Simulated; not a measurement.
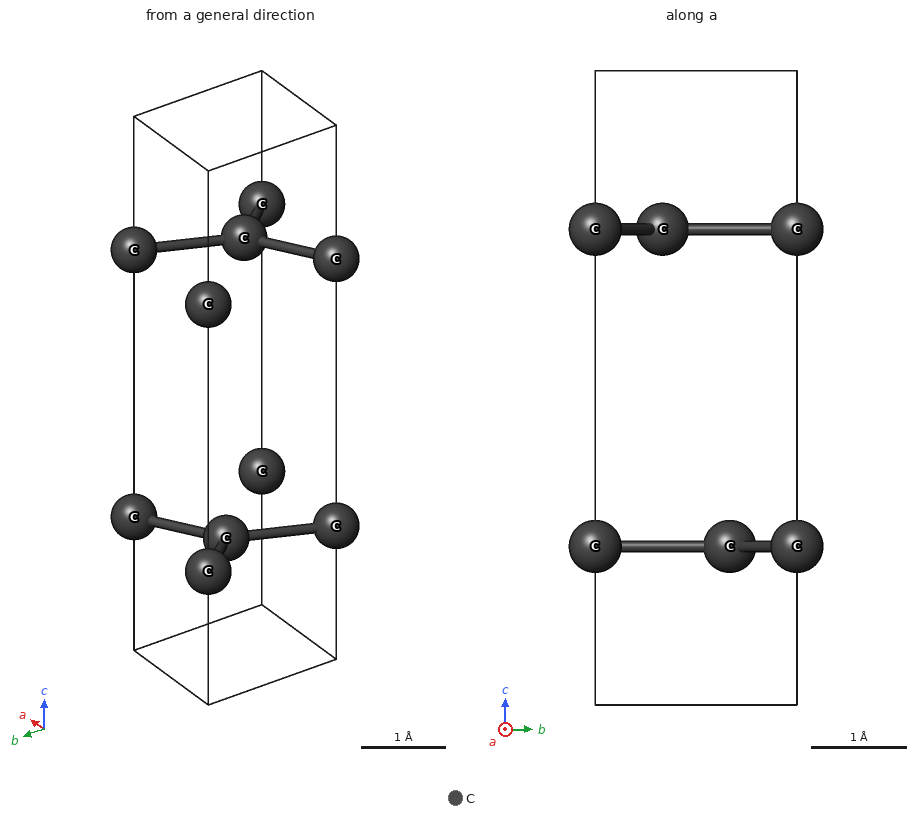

Drawn in the ball-and-stick manner and seen from a general direction and along the a axis. The conventional unit cell is outlined; an atom on or near a face, edge or corner is repeated at each equivalent position.

Pairs joined by sticks: C–C up to 1.76 Å (cut-off distances).

**How many atoms are there in one cell?**

4 (carbon), counting shared atoms by their share.

**Which Bravais lattice does it have?**

Primitive hexagonal.

**Which textbook structure type do you recognise?**

Graphite type.

**What is C bonded to?**

Three C in a trigonal planar arrangement at about 1.4 Å.

The structure was taken from a structure type known for this element. Earlier steps of the study may have refined or changed the cell and positions. It was run through an electronic-structure code as a DFT input.

The PBEsol single point behind this (4 atoms in its input) needed 34 s of wall time on 4 threads of Intel Xeon Platinum 8375C (Ice Lake), with a peak memory of 0.84 GiB. The host was shared, so the time is rough. The program was a development build.
